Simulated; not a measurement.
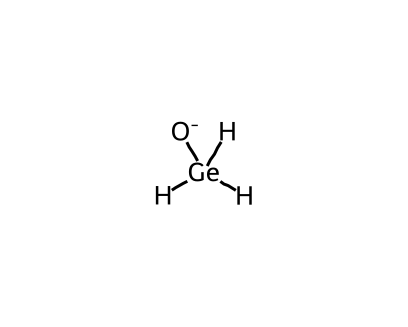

The picture comes from a calculation with the program.

Skeletal drawing of a molecule. State: charge −1, singlet.

Question: Write the SMILES.

Answer: [O-][GeH3]

Question: Give the formula, hydrogens included.

Answer: GeH3O, charge -1.

Question: An optimisation with PBE0-D4/def2-TZVPD gave a structure of which point group?

Answer: C3v.

Timing: the PBE0-D4/def2-TZVPD relaxation behind this (5 atoms in its input) took 7 s on 2 threads of Arm Neoverse V2. The host was shared, and the program was a development build.
